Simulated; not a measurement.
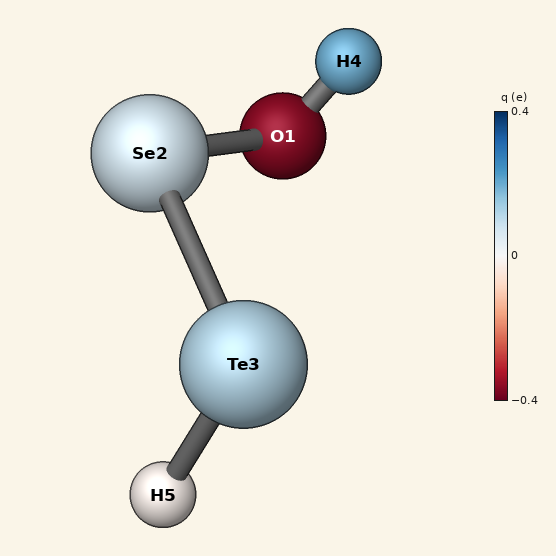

Atoms are coloured by their Mulliken charges. Geometry: atoms displaced at random (about 0.05 Å) from a stationary point of GFN2-xTB. Properties computed with RHF-CCSD(T), frozen core/def2-TZVPP, core potentials on Te.

Give the Mulliken charges atom by atom.

```tsv
atom	value (e)
O1	−0.36
Se2	0.07
Te3	0.11
H4	0.19
H5	−0.02
```

Mulliken values depend strongly on the basis set and can even reverse the polarity of a bond.

The CCSD(T)/def2-TZVPP run behind this (5 atoms in its input) took 3.6 min (wall time) on 4 threads (processor not recorded). The program was a development build.
